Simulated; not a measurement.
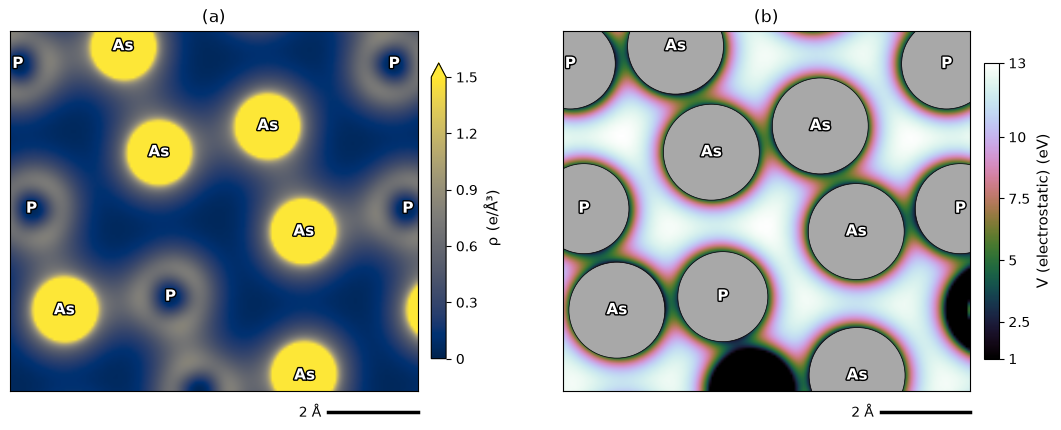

Figure. As3P. (a) valence charge density (pseudo); (b) electrostatic potential energy of an electron on the (111) plane of the conventional cell. Grey discs cover the atomic cores in the potential map.

Space group P1; a generated structure, not necessarily the stable one.

All numbers below come from DFT PBE+D3(BJ), scalar-relativistic, plane waves, PAW.

The density is the valence pseudo-density of a PAW calculation; it isn't the true density close to the nuclei.

Describe what can be read from this map.

The plane passes through As and P nuclei. As–P (2.39 Å): the density is about 0.59 e/Å³ at the midpoint. As–As (2.51 Å): the density is about 0.51 e/Å³ at the midpoint. Between the atoms the lowest density in this plane is 0.05 e/Å³. Outside the cores the potential energy rises away from the atoms and is highest about 1.9 Å from the nearest atoms; its zero is arbitrary.

Does the calculation make it a metal, or give it a gap?

It is gapless in this calculation (a metal or semimetal).

Timing: the PBE+D3(BJ) cell relaxation behind this (16 atoms in its input) took 12 min (wall time) on 4 threads of AMD EPYC 9R45 (Zen 5), with a peak memory of 3.2 GiB. The host was shared, and the program was a development build.
